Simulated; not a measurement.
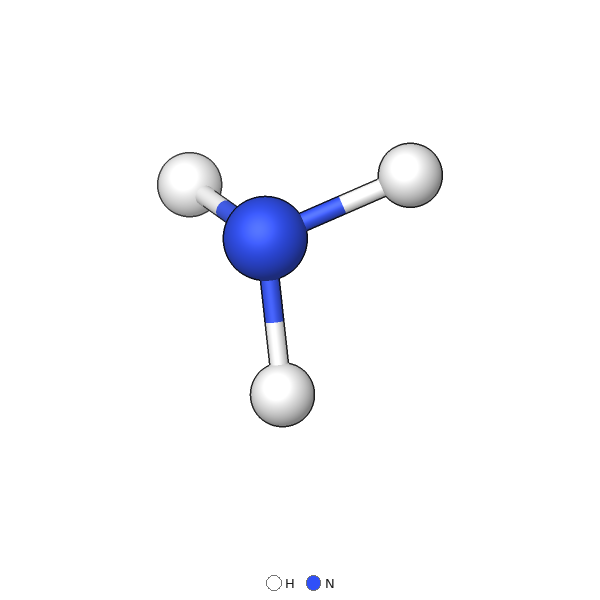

The computed structure is the end point of a PBE0-D4/def2-TZVP optimisation. Method: RKS PBE0-D4/def2-TZVPP.

Predict the main results.

The species is NH₃.
- HOMO energy (Kohn–Sham orbital): −7.58 eV
- LUMO energy (Kohn–Sham orbital): 1.03 eV
- HOMO–LUMO gap: 8.62 eV

Time and hardware: the PBE0-D4/def2-TZVPP run behind this (4 atoms in its input) took 0.93 s of wall time on 4 threads of AMD EPYC. The host was shared, and the program was a development build.
